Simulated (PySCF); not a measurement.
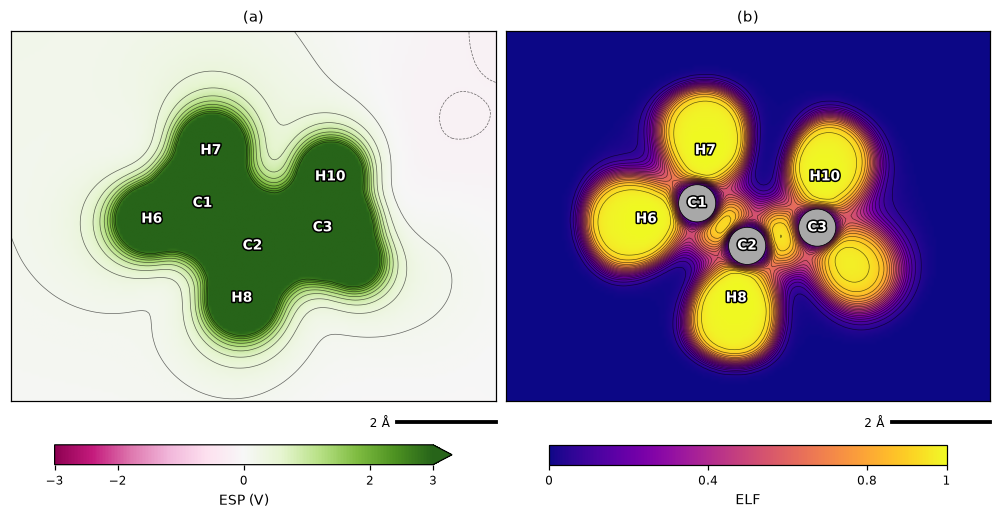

The picture shows: C3H10AlAs. (a) electrostatic potential; (b) ELF on the plane of atoms C2, C1 and H7. Grey discs cover the atomic cores in the ELF map.

Geometry: GFN2-xTB.

These are results of PBE0/def2-SVPD, SCF density, gas phase (PySCF), not measurements.

```yaml
atoms:
  - { symbol: C, position_ang: [-1.2320, -1.4445, 0.1111] }
  - { symbol: C, position_ang: [-1.5497, -0.1653, -0.0886] }
  - { symbol: C, position_ang: [-1.1553, 0.9495, 0.7996] }
  - { symbol: Al, position_ang: [0.6399, 1.6755, 0.1926] }
  - { symbol: As, position_ang: [1.7133, -0.6529, -0.3891] }
  - { symbol: H, position_ang: [-1.5354, -2.2219, -0.5723] }
  - { symbol: H, position_ang: [-0.7534, -1.7655, 1.0288] }
  - { symbol: H, position_ang: [-2.0994, 0.1078, -0.9827] }
  - { symbol: H, position_ang: [-1.9501, 1.7040, 0.8312] }
  - { symbol: H, position_ang: [-1.0087, 0.5808, 1.8275] }
  - { symbol: H, position_ang: [1.7244, 2.1523, 1.2092] }
  - { symbol: H, position_ang: [0.8284, 2.2173, -1.2655] }
  - { symbol: H, position_ang: [1.9410, -2.1334, -0.4685] }
  - { symbol: H, position_ang: [3.1326, -0.3910, -0.7731] }
  - { symbol: H, position_ang: [1.3000, -0.6045, -1.8131] }
```

### What do the fields say about this system?

- The plane passes through C and H nuclei.
- C–C (1.33 Å): the ELF peaks at about 0.95 between the atoms (a multiple bond).
- C–H (1.08 Å): the ELF climbs to about 1 towards the hydrogen, as it does in any bond to H: a covalent bond by its length.
- C–C (1.48 Å): the ELF peaks at about 0.95 between the atoms (localised, covalent bonding).
- The potential has no marked negative region in this plane.

Run time: the TDDFT PBE0/def2-SVPD run behind this (15 atoms in its input) took 38 s on one thread of Arm Neoverse V1, with a peak memory of 0.78 GiB. The host was shared with other jobs.
